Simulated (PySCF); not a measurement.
## Electronic structure of C4H11NO2Si2 in real space

```yaml
atoms:
  - { symbol: N, position_ang: [2.7880, -0.1074, 1.6436] }
  - { symbol: C, position_ang: [3.0400, 0.0635, 0.3270] }
  - { symbol: O, position_ang: [4.0871, 0.5276, -0.0780] }
  - { symbol: Si, position_ang: [1.6321, -0.4623, -0.8593] }
  - { symbol: C, position_ang: [0.0461, 0.5706, -1.0982] }
  - { symbol: C, position_ang: [-0.6437, -0.6248, -0.4321] }
  - { symbol: C, position_ang: [-1.4745, -0.3071, 0.7881] }
  - { symbol: Si, position_ang: [-3.0699, 0.6417, 0.3745] }
  - { symbol: O, position_ang: [0.5181, -1.4064, -0.0708] }
  - { symbol: H, position_ang: [3.5125, 0.0869, 2.3191] }
  - { symbol: H, position_ang: [1.9699, -0.6106, 1.9402] }
  - { symbol: H, position_ang: [2.1637, -1.0529, -2.0837] }
  - { symbol: H, position_ang: [-0.0498, 1.4818, -0.5147] }
  - { symbol: H, position_ang: [-0.2845, 0.7644, -2.1123] }
  - { symbol: H, position_ang: [-1.2202, -1.2168, -1.1480] }
  - { symbol: H, position_ang: [-1.7231, -1.2455, 1.2879] }
  - { symbol: H, position_ang: [-0.8592, 0.2667, 1.4849] }
  - { symbol: H, position_ang: [-3.8133, 0.8357, 1.6213] }
  - { symbol: H, position_ang: [-3.8725, -0.1380, -0.5694] }
  - { symbol: H, position_ang: [-2.7517, 1.9436, -0.2144] }
```

Geometry: GFN2-xTB.

Method: PySCF 2.14.0, PBE0/pcSseg-1, SCF density, gas phase, non-relativistic.

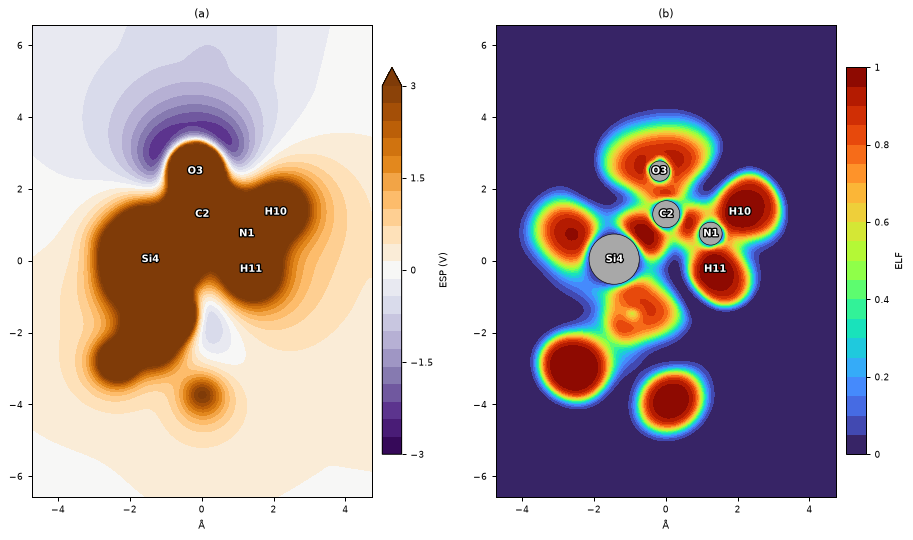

Figure 1. (a) molecular electrostatic potential; (b) ELF on the plane of atoms O3, C2 and Si4. Grey discs cover the atomic cores in the ELF map.

Q: What do the fields say about this system?

A: The section cuts through N, C, O, Si and H sites. C–O (1.21 Å): the ELF peaks at about 0.85 between the atoms: a short, multiple covalent bond. C–N (1.35 Å): the ELF peaks at about 0.90 between the atoms; localised, covalent bonding. C–Si (1.91 Å): the ELF peaks at about 1 between the atoms; localised, covalent bonding. N–H (1.01 Å): the ELF climbs to about 1 towards the hydrogen, as it does in any bond to H; an ordinary covalent bond to hydrogen. The ELF also peaks beside O9 and O3, away from the bonds: lone-pair regions. In this plane, outside the dense part of the molecule, the potential is most negative (−2.4 V) near O3.

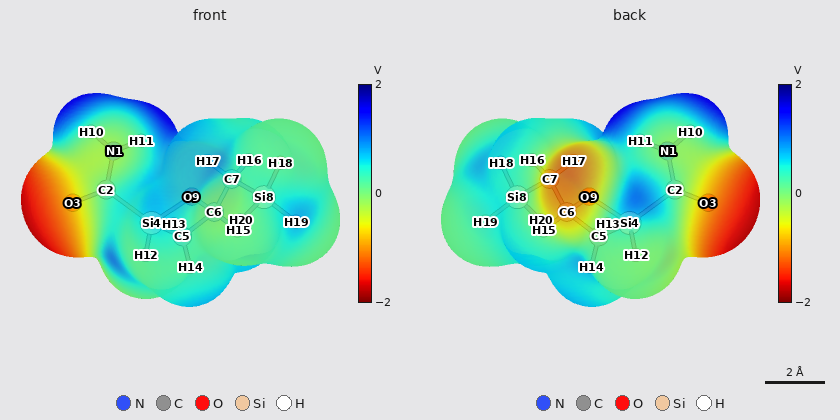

Figure 2. The molecular electrostatic potential painted on the density surface at 0.001 e/bohr³, seen from the front and from behind; the colour scale runs from red (negative) to blue (positive).

Q: Where is the surface potential most negative and most positive?

A: The most negative region (about −1.7 V, or −39 kcal/mol for a unit charge) lies over O3, the most positive (about +1.6 V, or +37 kcal/mol for a unit charge) over H10 and H11. O3 is a likely acceptor of a hydrogen bond.

Q: How polar is the molecule by this calculation?

A: Its dipole moment is 3.07 D.

Run time: the PBE0/pcSseg-1 NMR shielding run behind this (20 atoms in its input) took 3.1 min of wall time on one thread of Intel Xeon at 2.5 GHz, with a peak memory of 1 GiB. The host was shared with other jobs.
